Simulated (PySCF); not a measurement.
C4H10Si: excited-state calculation

System: C4H10Si, SMILES CC[SiH]1CC1.
Method: TDA PBE0/def2-SVPD, vertical, gas phase, core orbitals frozen in the response (PySCF 2.14.0).

The geometry comes from this level: GFN2-xTB. It belongs to a series of runs on one base structure; here: PBE0/def2-SVPD; 12 states, TDA; aux def2-universal-jkfit.

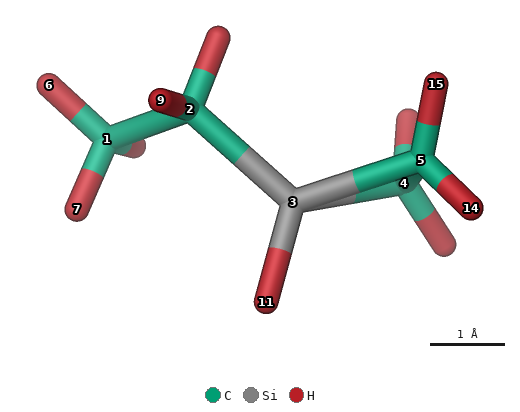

**Figure 1.** The input geometry (stick view, seen at a tilt; atoms are numbered from 1 in the order of the input).

Input
```
{"job": {"kind": "uv", "xc": "PBE0", "basis": "def2-SVPD", "nstates": 12, "ntriplets": 5, "tda": true, "scf": {"aux": "def2-universal-jkfit"}}, "charge": 0, "multiplicity": 1}
C     -2.294764    -0.314929    -0.277226
C     -1.174342     0.614859     0.177663
Si     0.418288    -0.319153     0.608159
C      1.784882    -0.479180    -0.677883
C      2.078501     0.549388     0.429462
H     -3.198837     0.248754    -0.503528
H     -2.533282    -1.038003     0.500054
H     -2.002622    -0.862905    -1.170093
H     -1.516801     1.179297     1.046953
H     -0.972846     1.345392    -0.607239
H      0.291338    -1.371089     1.608186
H      2.426636    -1.348230    -0.686272
H      1.660214    -0.075858    -1.673402
H      2.894683     0.298436     1.090938
H      2.134539     1.581209     0.112316
```

The first line tells a small driver script what to run in PySCF; the rest is the geometry in Å.

Run on 1 CPU thread, shared host.

Run as:
```bash
OMP_NUM_THREADS=1 python <driver script> task.json out
```

The program's output
```
final grid: 110480 points
cycle   1  E = -447.3324601405  dE =  2.875e-01  |g| = 4.438e-01  |ddm| = 4.821e+00
cycle   2  E = -447.2959276391  dE =  3.653e-02  |g| = 5.699e-01  |ddm| = 1.270e+00
cycle   3  E = -447.3883188345  dE = -9.239e-02  |g| = 5.158e-02  |ddm| = 6.865e-01
cycle   4  E = -447.3889161681  dE = -5.973e-04  |g| = 2.711e-02  |ddm| = 9.745e-02
cycle   5  E = -447.3891179881  dE = -2.018e-04  |g| = 4.099e-03  |ddm| = 3.232e-02
cycle   6  E = -447.3891226478  dE = -4.660e-06  |g| = 1.050e-03  |ddm| = 8.239e-03
cycle   7  E = -447.3891229371  dE = -2.893e-07  |g| = 1.976e-04  |ddm| = 1.708e-03
cycle   8  E = -447.3891229462  dE = -9.096e-09  |g| = 5.978e-05  |ddm| = 3.551e-04
cycle   9  E = -447.3891229471  dE = -9.546e-10  |g| = 9.026e-06  |ddm| = 1.057e-04
converged SCF energy = -447.3891229471

Static polarisability (au): isotropic 75.896, principal 67.041 67.777 92.868

Singlet excitations
state   eV       nm        f      main configurations
  1   6.2590    198.1   0.03767   H->L 0.49, H->L+1 0.47
  2   6.3781    194.4   0.02950   H->L+2 0.78, H->L+1 0.10, H->L 0.09
  3   6.5094    190.5   0.17832   H->L+1 0.38, H->L 0.34, H->L+2 0.19
  4   6.7605    183.4   0.00541   H->L+3 0.94
  5   7.2643    170.7   0.00532   H->L+4 0.66, H->L+6 0.09
  6   7.4424    166.6   0.00289   H-1->L 0.65, H->L+5 0.12, H->L+4 0.10
  7   7.5345    164.6   0.00669   H->L+5 0.61, H-1->L+1 0.09, H->L+7 0.09
  8   7.7032    161.0   0.00537   H->L+6 0.66, H-1->L+1 0.10, H-1->L 0.10
  9   7.7827    159.3   0.01299   H-1->L+1 0.70, H->L+6 0.19
 10   7.8694    157.6   0.03829   H->L+7 0.59, H->L+8 0.14, H->L+4 0.09
 11   7.9995    155.0   0.02562   H->L+8 0.57, H-1->L+2 0.19, H->L+7 0.13
 12   8.0459    154.1   0.00932   H-1->L+2 0.62, H->L+8 0.22

Triplet excitations (Tamm-Dancoff, eV): 5.0462 6.0724 6.1713 6.3244 6.7224
```

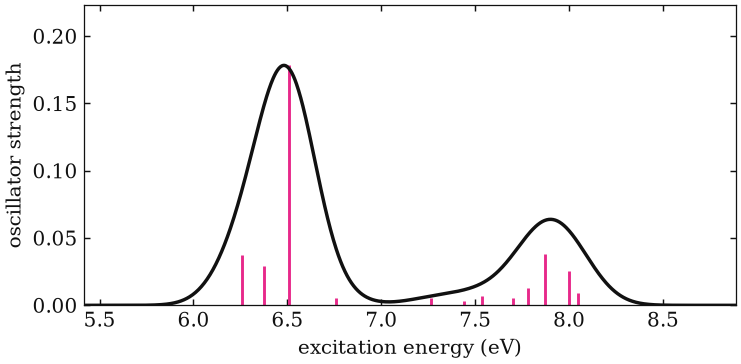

**Figure 2.** Computed excitations as sticks (degenerate states added up, dark ones marked on the axis), with a Gaussian envelope of 0.35 eV full width at half maximum, scaled to the tallest. Of the 12 states the lowest lies at 6.26 eV (f = 0.038); the strongest line is at 6.51 eV, or 190 nm (f = 0.178).

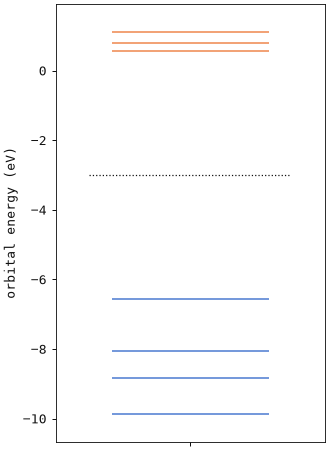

**Figure 3.** Orbital energies near the frontier; the dotted line parts filled from empty levels, and levels within 0.02 eV of each other stand side by side. Highest filled −6.57 eV, lowest empty 0.57 eV, 7.14 eV apart.

Results in brief

- outcome: converged
- total energy: −447.389123 hartree
- HOMO: −6.57 eV
- LUMO: 0.57 eV
- dipole moment: 0.86 D
- mean polarisability: 75.90 a.u.
- lowest singlet excitation: 6.26 eV
- wall time: 17 s
- peak memory: 0.83 GiB

Notes

Settings chosen away from the usual ones: PBE0/def2-SVPD; 12 states, TDA; aux def2-universal-jkfit.

Hardware: one thread of Arm Neoverse V1. The machine was shared with other jobs.
